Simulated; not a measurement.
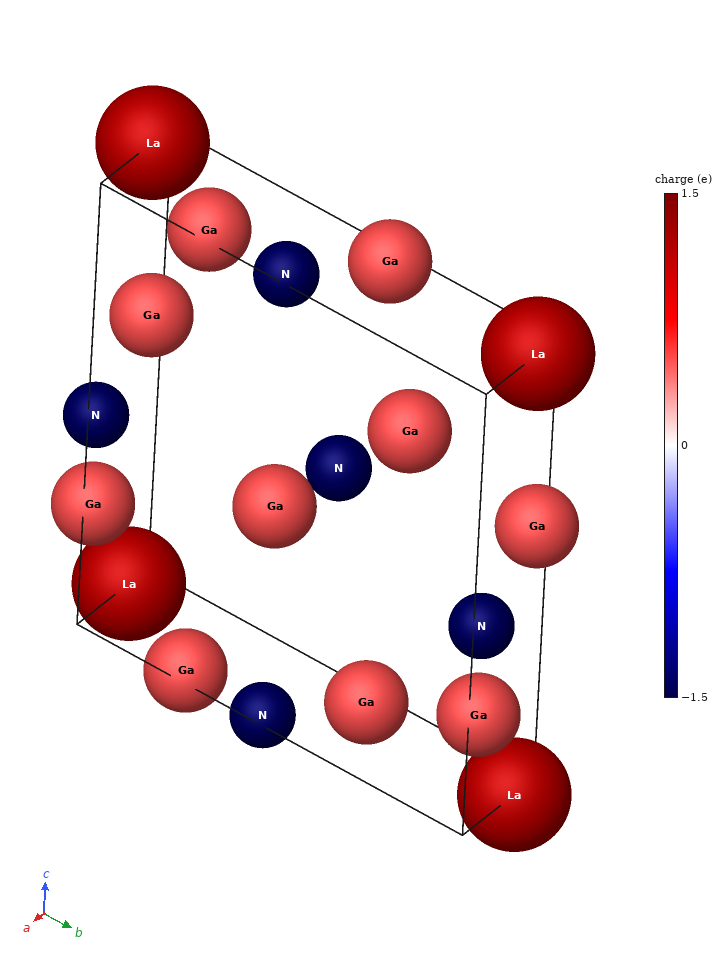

The image is a spheres-only drawing of a crystal, viewed slightly off an axis. Lines trace the edges of the cell (the run's own, in a reduced setting). The atoms of this LaGa6N3 cell are coloured by their Bader charge.

Results below were computed with DFT, PAW plane waves, PBE; the settings were a basis cut at 420 eV, k-points about 0.23 Å⁻¹ apart, Gaussian smearing of 0.038 eV, no spin polarisation. The pressure of the cell is 38 GPa.

Question: Which atoms are positive and which negative?

Answer: Most positive: La; most negative: N. Charges: about La +1.1 e; Ga +0.5 e; N -1.4 e.

Shown is a generated cell, made by putting these elements into a known structure type (the compound may or may not exist in this form), as it stood before any relaxation. The program was used for an electronic-structure calculation on it.

At this level of theory the cell isn't at rest (compressed, at 38 GPa and force components up to 14.5 eV/Å), so its distances can differ from those at equilibrium, the more so the softer the solid.

The run behind this (10 atoms in its input) took 4 min on one thread (processor not recorded). The program was a development build.
